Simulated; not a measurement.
# Gadolinium, hcp: r²SCAN0 after r²SCAN

How do the levels and moments change when part of the exchange is made exact, and what does it cost? The geometry was relaxed under r²SCAN beforehand and is kept. Exact exchange is dear, so the k-mesh is coarse, and r²SCAN is run on the same mesh for comparison.

Computed with an electronic-structure code (DFT, plane waves (500 eV) with PBE-made PAW files, scalar-relativistic; functionals as named at each step, unless a step says otherwise).

### 1 The system as given

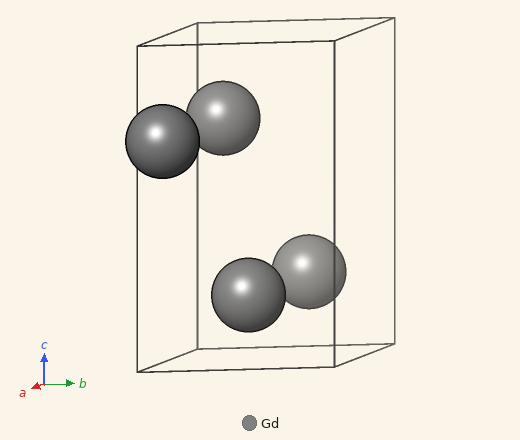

The structure, seen slightly off an axis (gadolinium grey). 2×1×1 cells are drawn. Any atoms on the faces are drawn again on the opposite ones.

As a file:

```cif
data_structure
_symmetry_space_group_name_H-M 'P6_3/mmc'
_symmetry_Int_Tables_number 194
_cell_length_a 3.6395
_cell_length_b 3.6395
_cell_length_c 5.9110
_cell_angle_alpha 90.000
_cell_angle_beta 90.000
_cell_angle_gamma 120.000
_cell_volume 67.81
loop_
_atom_site_label
_atom_site_type_symbol
_atom_site_symmetry_multiplicity
_atom_site_Wyckoff_symbol
_atom_site_fract_x
_atom_site_fract_y
_atom_site_fract_z
_atom_site_occupancy
Gd1 Gd 2 c 0.33333 0.66667 0.25000 1
```

The atoms start with moments of +7.59 ×2 μB.

### 2 r²SCAN, coarse mesh

The run with r²SCAN.

input.yaml reads:

```yaml
crystal:
  lattice:
    - [3.6395052081, 0.0, 0.0]
    - [-1.8197526041, 3.1519039674, 0.0]
    - [0.0, 0.0, 5.9110371054]
  atoms:
    - { symbol: Gd, position: [0.3333333333, 0.6666666667, 0.25], spin: 7.588 }
    - { symbol: Gd, position: [0.6666666667, 0.3333333333, 0.75], spin: 7.588 }
hamiltonian:
  xc: r2scan
  pseudopotentials:
    kind: paw
    paw:
      Gd: "pseudopotentials/Gd.paw"
basis:
  ecutwfc: 500
  fft_grid_basis: typed
kpoints:
  mp_grid: { grid: [5, 5, 3], shift: [0, 0, 0] }
magnetization:
  spin_polarized: true
scf:
  occupations: { method: fermi_dirac, width: 0.1 }
```

The log of the run:

```text
Warning: RAYON_NUM_THREADS=4 ignored (pool sized by the plan → 4); use --threads N
Engine: dft, x86_64-unknown-linux-gnu
Pseudopotentials: kind: paw
Pseudopotential: Gd, paw, valence charge 18, recommended cutoff 500 eV (meta_gga), <dir>
Functional definition: r2SCAN
  parameter k0 = 0.174
  parameter k1 = 0.065
  parameter a1 = 4.9479
  exchange = r2scan_x(k0 = k0, k1 = k1, a1 = a1)
  correlation = r2scan_c
Crystal: 2 atoms, lattice volume = 67.808 Å³
Basis set: ecut = 500 eV, 1761 PW (Γ), exchange–correlation on 108×108×180 points (64 copies of the dense FFT grid, shifted against one another)
Bands: 31, of which v1, the nominal top of the filled ones, is band 18 counted from 1 (17 counted from 0)
Symmetry: 24 space group operations
Space group: P63/mmc (ITA 194), of the structure as read, at distance tolerance 4.1e-5 Å
Magnetic group: BNS 194.263 (UNI 1493), of the structure as read, at distance tolerance 4.1e-5 Å
k-points: 10 of 75
Non-local potential: Gd, projectors of the file, l = 0: 3, l = 1: 2, l = 2: 2, l = 3: 3
PAW form: soft (Blöchl's): semilocal exchange-correlation on the pseudo side does not see the compensation charge
PAW frozen core: Gd, regenerated for the run's functional (the file was generated under x = pbe(κ = 0.804, μ = 0.2195149727645171), c = pbe(β = 0.06672455060314922))
PAW one-centre angular grid: Gd, 2702 points (default); XC on 224 Gauss nodes
Initial density: superposition of atomic densities (chi_scale 0.1, normalization cell)
Starting moments: Σ|m| = 15.176 μB on 2 of 2 sites
Initial wavefunctions: pseudopotential atomic-orbital guess
Functional: x = r2scan, c = r2scan; τ floored in thin density (d = 2e-4 eV/Å³)
iter 1 solved again at ethr=1.64e-3 eV; its pass at ethr=3.10e-3 eV (dr2=5.91e-1 eV) is discarded
SCF iter   1: F=—  HF=-18690.990983 eV  |F-HF|=—  |Δ(HF+E_count)|=         —  Δρ=4.40e-2 (↑1.79e-2 ↓4.40e-2)  dr2=5.36e-1  dr2_τ=2.79e-2  dr2_m=5.56e-1  M=15.181 μB ∫|m|=15.181 μB  β_m=1.00  ethr=1.64e-3  ⟨swp⟩=2.0  Hψ=3222  notcnv=0
Mixer restart at iter 1: flushing history
preconditioner: auto → Kerker (q_TF=auto, 2.455 Å⁻¹)  [metal: Δε(μ)=0.193 eV  Ē_g=12.637 eV  σ=0.100 eV  W_gap=0.45  n_scr=22 (ndim 8)  ℏωp=25.5 eV  f_vac=0.000  D(μ)=4.04/eV (n_scr^D=36)]
spin=Collinear: Kerker preconditioning applied to the charge; magnetization (m = ρ↑ − ρ↓) channel mixes plain (no charge-response kernel on spin).
SCF iter   2: F=—  HF=-18691.566808 eV  |F-HF|=—  |Δ(HF+E_count)|=   5.76e-1  Δρ=1.84e-2 (↑1.23e-2 ↓1.84e-2)  dr2=5.59e-1  dr2_τ=4.62e-3  dr2_m=1.74e-2  M=15.352 μB ∫|m|=15.352 μB  β_m=1.00  ethr=1.49e-3  ⟨swp⟩=2.9  Hψ=1439  notcnv=0  defer=3  κ⁻¹=1.0e0(r=1)
preconditioner: auto → Resta (q_TF=auto, 2.455 Å⁻¹)  ε∞=5.0  [insulator: Δε(μ)=0.272 eV  Ē_g=12.722 eV  σ=0.100 eV  W_gap=0.59  n_scr=22 (ndim 8)  ℏωp=25.5 eV  f_vac=0.000  D(μ)=2.80/eV (n_scr^D=22)  ε∞_Penn≈5.0]
spin=Collinear: Resta preconditioning applied to the charge; magnetization (m = ρ↑ − ρ↓) channel mixes plain (no charge-response kernel on spin).
SCF iter   3: F=—  HF=-18691.905872 eV  |F-HF|=—  |Δ(HF+E_count)|=   3.39e-1  Δρ=1.46e-2 (↑9.41e-3 ↓1.46e-2)  dr2=3.78e-1  dr2_τ=7.60e-4  dr2_m=6.82e-3  M=15.467 μB ∫|m|=15.469 μB  β_m=1.00  ethr=1.49e-3  ⟨swp⟩=2.5  Hψ=1094  notcnv=0  defer=3  κ⁻¹=6.6e-2(r=2)
SCF iter   4: F=—  HF=-18692.432772 eV  |F-HF|=—  |Δ(HF+E_count)|=   5.27e-1  Δρ=4.62e-3 (↑4.12e-3 ↓4.62e-3)  dr2=2.79e-2  dr2_τ=4.41e-4  dr2_m=5.09e-3  M=15.778 μB ∫|m|=15.941 μB  β_m=1.00  ethr=1.05e-3  ⟨swp⟩=3.0  Hψ=1418  notcnv=0  defer=3  κ⁻¹=2.2e-2(r=3)
SCF iter   5: F=—  HF=-18692.483319 eV  |F-HF|=—  |Δ(HF+E_count)|=   5.05e-2  Δρ=2.54e-3 (↑2.03e-3 ↓2.54e-3)  dr2=2.53e-3  dr2_τ=1.34e-4  dr2_m=1.99e-3  M=15.821 μB ∫|m|=15.979 μB  β_m=1.00  ethr=7.74e-5  ⟨swp⟩=2.0  Hψ=1243  notcnv=0  defer=3  κ⁻¹=1.8e-2(r=4)
SCF iter   6: F=—  HF=-18692.495862 eV  |F-HF|=—  |Δ(HF+E_count)|=   1.25e-2  Δρ=1.15e-3 (↑1.15e-3 ↓1.07e-3)  dr2=2.11e-3  dr2_τ=3.45e-5  dr2_m=1.35e-4  M=15.801 μB ∫|m|=15.915 μB  β_m=1.00  ethr=7.04e-6  ⟨swp⟩=2.5  Hψ=1215  notcnv=0  defer=3  κ⁻¹=7.7e-4(r=5)
SCF iter   7: F=—  HF=-18692.492762 eV  |F-HF|=—  |Δ(HF+E_count)|=   3.10e-3  Δρ=2.09e-3 (↑8.78e-4 ↓2.09e-3)  dr2=3.86e-3  dr2_τ=1.44e-5  dr2_m=3.85e-4  M=15.802 μB ∫|m|=15.896 μB  β_m=1.00  ethr=5.85e-6  ⟨swp⟩=2.2  Hψ=1165  notcnv=0  defer=3  κ⁻¹=4.6e-4(r=6)
SCF iter   8: F=—  HF=-18692.498958 eV  |F-HF|=—  |Δ(HF+E_count)|=   6.20e-3  Δρ=4.92e-4 (↑4.92e-4 ↓3.51e-4)  dr2=2.22e-4  dr2_τ=2.81e-6  dr2_m=1.74e-5  M=15.784 μB ∫|m|=15.858 μB  β_m=1.00  ethr=5.85e-6  ⟨swp⟩=2.0  Hψ=1227  notcnv=0  defer=3  κ⁻¹=8.4e-5(r=7)
SCF iter   9: F=—  HF=-18692.499292 eV  |F-HF|=—  |Δ(HF+E_count)|=   3.34e-4  Δρ=4.23e-4 (↑1.81e-4 ↓4.23e-4)  dr2=1.24e-4  dr2_τ=3.38e-7  dr2_m=1.48e-5  M=15.783 μB ∫|m|=15.856 μB  β_m=1.00  ethr=6.18e-7  ⟨swp⟩=2.0  Hψ=977  notcnv=0  defer=3  κ⁻¹=2.3e-5(r=8)
SCF iter  10: F=—  HF=-18692.499321 eV  |F-HF|=—  |Δ(HF+E_count)|=   2.91e-5  Δρ=2.24e-4 (↑6.65e-5 ↓2.24e-4)  dr2=2.58e-5  dr2_τ=9.71e-8  dr2_m=7.78e-6  M=15.785 μB ∫|m|=15.861 μB  β_m=1.00  ethr=3.46e-7  ⟨swp⟩=2.5  Hψ=918  notcnv=0  defer=3  κ⁻¹=4.5e-6(r=8)
SCF iter  11: F=—  HF=-18692.499325 eV  |F-HF|=—  |Δ(HF+E_count)|=   3.89e-6  Δρ=3.17e-5 (↑3.17e-5 ↓2.74e-5)  dr2=1.55e-6  dr2_τ=4.90e-8  dr2_m=1.21e-7  M=15.787 μB ∫|m|=15.864 μB  β_m=1.00  ethr=7.17e-8  ⟨swp⟩=2.0  Hψ=1003  notcnv=0  defer=3  κ⁻¹=1.4e-6(r=8)
SCF iter  12: F=—  HF=-18692.499328 eV  |F-HF|=—  |Δ(HF+E_count)|=   2.77e-6  Δρ=2.43e-5 (↑1.90e-5 ↓2.43e-5)  dr2=8.16e-7  dr2_τ=2.00e-8  dr2_m=3.90e-8  M=15.787 μB ∫|m|=15.865 μB  β_m=1.00  ethr=4.30e-9  ⟨swp⟩=2.0  Hψ=999  notcnv=0  defer=3  κ⁻¹=1.4e-6(r=8)
SCF iter  13: F=—  HF=-18692.499331 eV  |F-HF|=—  |Δ(HF+E_count)|=   2.71e-6  Δρ=8.93e-6 (↑6.46e-6 ↓8.93e-6)  dr2=1.70e-7  dr2_τ=1.44e-9  dr2_m=7.10e-9  M=15.787 μB ∫|m|=15.865 μB  β_m=1.00  ethr=2.27e-9  ⟨swp⟩=2.1  Hψ=1003  notcnv=0  defer=3  κ⁻¹=6.8e-7(r=8)
SCF iter  14: F=—  HF=-18692.499331 eV  |F-HF|=—  |Δ(HF+E_count)|=   4.35e-7  Δρ=3.15e-6 (↑2.57e-6 ↓3.15e-6)  dr2=1.93e-8  dr2_τ=2.63e-10  dr2_m=1.91e-9  M=15.787 μB ∫|m|=15.866 μB  β_m=1.00  ethr=2.78e-10  ⟨swp⟩=1.0  Hψ=1700  notcnv=0  κ⁻¹=2.8e-7(r=8)
SCF iter  15: F=-18692.499331 eV  HF=-18692.499331 eV  |F-HF|=5.89e-9  |Δ(HF+E_count)|=   1.04e-8  Δρ=1.92e-6 (↑1.59e-6 ↓1.92e-6)  dr2=4.16e-9  dr2_τ=2.12e-10  dr2_m=2.99e-10  M=15.787 μB ∫|m|=15.866 μB  ethr=5.36e-11  ⟨swp⟩=3.0  Hψ=1175  notcnv=0
SCF 1 converged in 15 iterations: F = -18692.499331 eV  dr2 = 4.16e-9
this state was not tested for a lower state beside it, because the mixer in use, unlike msr1, does not test its closes by its own steps (another_mixer; see scf.mixing.algorithm and scf.lower_state_search)
SCF converged after 15 iterations
Magnetization: 15.7875 μB (25.8937 up, 10.1063 down)
Absolute magnetization: 15.8659 μB (∫|ρ↑−ρ↓|, with the PAW one-centre terms)
Spin contamination: 0.0789 ħ² per cell (⟨S²⟩ above its minimum at these occupations)
Per-site moments (μB) at R_I (Å): [(7.562947959960246, 1.4958698477909105), (7.562947959960246, 1.4958698477909105)]
Free energy (F): -18692.499331 eV
Harris-Foulkes:  -18692.499331 eV  (|F-HF|=5.89e-9)
Internal energy: -18692.448256 eV  (E = F + TS)
E sigma→0 (E₀):  -18692.473794 eV
Entropy (-TS):   -0.051075 eV (-25.537 meV/atom)
Fermi energy:    12.085552 eV
--- Per-component energies (eV) ---
  E_band       = -108.358566
  E_kinetic    = 805.682028
  E_local      = -4276.681955  (includes V_loc(G=0)·N_el)
  E_nonlocal   = 567.755708
  E_hartree    = 1759.318991
  E_xc         = -450.804380
  E_vxc        = -565.430665  (∫ρ·V_xc dr)
  E_paw        = -12935.139138  (= ΣΔE_a)
  E_vpaw       = -188.956058  (= ΣTr[D̂ρ^β])
  E_aug_tail   = 0.000000  (compensation charges beyond the density's cutoff)
  E_vtau       = 30.632109  (kinetic-family band-sum trace: ∫τ·v_τ [+ j·A + Jᵃ·Aᵃ] dr)
  E_ewald      = -4163.258160
  E_core_change = 0.678650  (= ΣΔE_core)
  E_smearing   = -0.051075  (= −TS)
  E_closure    = 0.000000  (closes the sum)
  Σ components = -18692.499331   (vs F -18692.499331, Δ=0.00e0)
```

Run time: 2.1 s. Hardware: 4 threads of an x86-64 CPU, shared host; peak memory 0.52 GiB.

(Continued in part 2 of 2.)
